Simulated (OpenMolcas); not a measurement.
Mo⁵⁺ complex: multiconfigurational calculation

- system: Mo⁵⁺ with 6 ligands (NH3 and H2O; tetragonal octahedron, 2.03 Å), with no charges around it.
- method: state-averaged SS-CASPT2, IPEA shift 0.25, imaginary shift 0.1 hartree, closed shells 4s 4p of the metal and the valence shells of the ligands correlated, active space 1 electron in the shell 4d, basis ANO-RCC-VTZP on the metal and ANO-RCC-VDZP on the ligands, DKH2 scalar Hamiltonian, spin-orbit coupling by RASSI with atomic mean-field integrals (OpenMolcas)

### Input file
```
&GATEWAY
Coord
23

Mo 0.0 0.0 0.0
N 2.030000 0.000000 0.000000
H 2.412099 0.945728 0.000000
H 2.412099 -0.472864 0.819024
H 2.412099 -0.472864 -0.819024
N 0.000000 2.030000 0.000000
H 0.000000 2.412099 0.945728
H 0.819024 2.412099 -0.472864
H -0.819024 2.412099 -0.472864
N -2.030000 0.000000 0.000000
H -2.412099 -0.945728 0.000000
H -2.412099 0.472864 -0.819024
H -2.412099 0.472864 0.819024
N 0.000000 -2.030000 0.000000
H 0.000000 -2.412099 -0.945728
H -0.819024 -2.412099 0.472864
H 0.819024 -2.412099 0.472864
O 0.000000 0.000000 2.066540
H 0.779741 0.000000 2.643518
H -0.779741 0.000000 2.643518
O 0.000000 0.000000 -2.066540
H 0.779741 0.000000 -2.643518
H -0.779741 0.000000 -2.643518
Basis=Mo.ANO-RCC-VTZP,H.ANO-RCC-VDZP,N.ANO-RCC-VDZP,O.ANO-RCC-VDZP
Group=XYZ
NoMove
AngMom=0.0 0.0 0.0
AMFI
RICD
&SEWARD
&RASSCF
FileOrb=start.orb
Symmetry=1
Spin=2
nActEl=1 0 0
Inactive=24 24
Ras2=5 0
CIRoot=5 5 1
SDav=5
CIMx=300
Iter=150 100
PrWF=0.3
OrbListing=Nothing
MaxOrb=0
LevShft=1.0
>>> COPY $Project.JobIph JOB001
&RASSI
NrOfJobIphs=1 5
1 2 3 4 5
IphNames
JOB001
EJob
SpinOrbit
DIPRint=1.0
SOCoupling=1000.0
Subsets=2
Property=9
'ANGMOM' 1 'ANGMOM' 2 'ANGMOM' 3 'MLTPL  1' 1 'MLTPL  1' 2 'MLTPL  1' 3
'AMFI' 1 'AMFI' 2 'AMFI' 3
SOProperty=3
'ANGMOM' 1 'ANGMOM' 2 'ANGMOM' 3
>>> COPY JOB001 $Project.JobIph
&CASPT2
Multistate=5 1 2 3 4 5
NoMult
Frozen=11 9
IPEA=0.25
Imaginary=0.1
MaxIter=60
WThr=0.0 0.3 0.05
PrWF=0.5
NoMix
```

The file start.orb holds starting orbitals from an earlier step. A driver script formed the levels outside the program, from RASSI's spin-orbit matrix and the CASPT2 energies (for multi-state variants, the effective Hamiltonian), averaged over the components of each term or state. The log and the time are those of the CASPT2 step.

Command:
```bash
OMP_NUM_THREADS=1 MOLCAS_MEM=2457 MOLCAS_PROJECT=a pymolcas a.inp > a.log  # once for each step of the input, in one work folder
```

### Output (extracts)
```
--- CASPT2 ---
Orbital specifications:
      -----------------------

      Symmetry species                           1   2
                                                ag  au
      Frozen orbitals                           11   9
      Inactive orbitals                         13  15
      Active orbitals                            5   0
      Secondary orbitals                        89  90
      Deleted orbitals                           0   0
      Number of basis functions                118 114
Type of calculation                        SS-CASPT2
      Fock operator                              state-specific
      IPEA shift                                 0.25
      Real shift                                 0.00
      Imaginary shift                            0.10
      The input orbitals will be transformed to quasi-canonical
Reference energy:       -4420.1591235124
      E2 (Non-variational):      -1.6639954347
      Shift correction:          -0.0016133589
      E2 (Variational):          -1.6656087935
      Total energy:           -4421.8247323060
      Residual norm:              0.0000002156
      Reference weight:           0.68168
      Contributions to the CASPT2 correlation energy
      Active & Virtual Only:          0.0000000001
      One Inactive Excited:          -0.0816796995
      Two Inactive Excited:          -1.5823157353
Reference energy:       -4420.1446447468
      E2 (Non-variational):      -1.6642739297
      Shift correction:          -0.0016146218
      E2 (Variational):          -1.6658885516
      Total energy:           -4421.8105332983
      Residual norm:              0.0000002068
      Reference weight:           0.68170
      Contributions to the CASPT2 correlation energy
      Active & Virtual Only:          0.0000000001
      One Inactive Excited:          -0.0835378768
      Two Inactive Excited:          -1.5807360530
::    CASPT2 Root  1     Total energy:  -4421.82473231
::    CASPT2 Root  2     Total energy:  -4421.81053330
::    CASPT2 Root  3     Total energy:  -4421.79336706
::    CASPT2 Root  4     Total energy:  -4421.63010940
::    CASPT2 Root  5     Total energy:  -4421.54162789
```

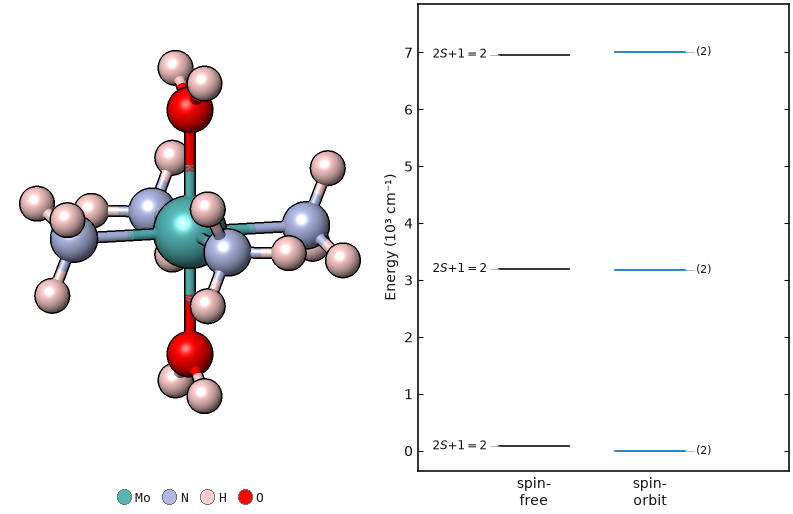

*Mo⁵⁺ (4d) with 6 ligands, NH₃ with axial H₂O, at 2.03 Å (arrangement: tetragonal octahedron, Ci), axial distortion 1.018, and its levels. Labels give the representation in O, Td, D4 or D3 as the site allows (double group for half-integer spin) where it could be assigned and, in brackets, the degeneracy; spin-free states, where drawn, share the zero of the spin-orbit levels.*

The ground level is a Kramers doublet, 100 % from states of spin multiplicity 2. Its principal g values are 1.57, 1.77 and 1.84. The next level lies at 3,180 cm⁻¹.

### Key numbers

```
                                 quantity                                                                 value
                                  outcome                                                             converged
      energy of the lowest spin-free term                                                   −4421.82473 hartree
    energy of the lowest spin-orbit level                                                   −4421.82508 hartree
                CASPT2 correlation energy                                                       −1.6656 hartree
largest spread among components of a term                                                              0.0 cm⁻¹
                  lowest reference weight                                                                 0.682
                                 hardware  1 thread of Arm Neoverse V1, 24 GiB of memory available, shared host
                                wall time                                                                  66 s
                              peak memory                                                               0.4 GiB
```

### Remarks

To bear in mind: covalent bonds, ligand orbitals missing from the active space; distances are set from ionic radii, not optimised.
